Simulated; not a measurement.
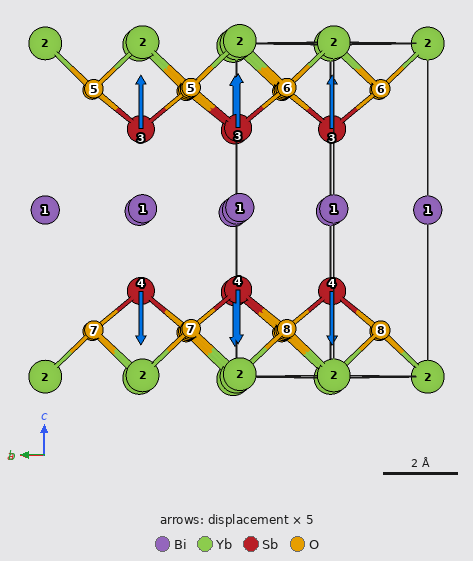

A relaxation of a crystal of YbBiSb2O4 (a generated structure, set up in P4/mmm). The starting structure is drawn; blue arrows show the displacements (the part carried along by the change of the cell is left out), magnified 5 times.

The picture is a ball-and-stick view of the cell of the calculation, repeated 2 × 2 × 1 with one cell outlined, seen from a free direction.

The calculation used an electronic-structure code, DFT, PAW plane waves, r2SCAN.

Input file:
```yaml
crystal:
  lattice:
    - [3.679897, 0.0, 0.0]
    - [0.0, 3.679897, 0.0]
    - [0.0, 0.0, 9.067265]
  atoms:
    - { symbol: Bi, position: [0.0, 0.0, 0.5] }
    - { symbol: Yb, position: [0.0, 0.0, 0.0] }
    - { symbol: Sb, position: [0.5, 0.5, 0.7429] }
    - { symbol: Sb, position: [0.5, 0.5, 0.2571] }
    - { symbol: O, position: [0.5, 0.0, 0.862] }
    - { symbol: O, position: [0.0, 0.5, 0.862] }
    - { symbol: O, position: [0.5, 0.0, 0.138] }
    - { symbol: O, position: [0.0, 0.5, 0.138] }
  symmetry: { tolerance: 0.0003 }
kpoints:
  mp_grid: { grid: [5, 5, 2], shift: [0, 0, 0] }
magnetization:
  spin_polarized: false
scf:
  occupations: { method: fermi_dirac }
  convergence: { dr2_threshold: 1.0e-06 }
hamiltonian:
  pseudopotentials: { kind: paw }
  xc: r2scan
basis:
  ecutwfc: 500
output:
  forces: true
  stress: true
  eigenvalues: true
relax:
  max_steps: 40
  cell: {}
accuracy: medium
```

Run as
```bash
dft run input.yaml --threads 1 --pin off --max-ram 2560MiB --backend cpu --events-out ev --progress --plain --runs-dir out
```

Q: Which element moves most?

A: Antimony: up to 0.30 Å, against 0.04 Å for oxygen.

Q: What happened in the run?

A: After 8 accepted moves (10 points after the start) the energy has fallen by 105 meV per atom. Largest force component: 1.7 eV/Å at the start, 0.005 eV/Å at the end. Pressure: 10.56 GPa at the start and 0.01 GPa at the end. At 2 points the geometry stayed and the basis and grid were re-selected for the new cell (energy shift of 2.6 meV per atom at most each time). The largest moves relative to the cell, 0.30 Å, are those of Sb3 and Sb4. Sb3 goes along +c. By element the largest moves are Sb 0.30 Å, O 0.04 Å. Bi and Yb stay in place. The volume changes by +19.8 %, with a = b 3.680 → 3.704 Å (+0.7 %), c 9.067 → 10.721 Å (+18.2 %). Some distances before and after: Yb2–O5 2.225 → 2.346 Å, Sb3–O5 2.133 → 2.114 Å. Among the angles between lasting bonds that change: Yb2–O6–Yb2 111.6° → 104.3°, O5–Sb3–O5 119.2° → 122.4°, Sb3–O6–Sb3 119.2° → 122.4°. The space group stays P4/mmm (No. 123).

Limits of the set-up: 4f states are treated without a Hubbard U.

The run behind this (8 atoms in its input) took 2 min on one thread of Intel Xeon 6975P-C (Granite Rapids), with a peak memory of 0.87 GiB. The host was shared with other jobs. The program was a development build.
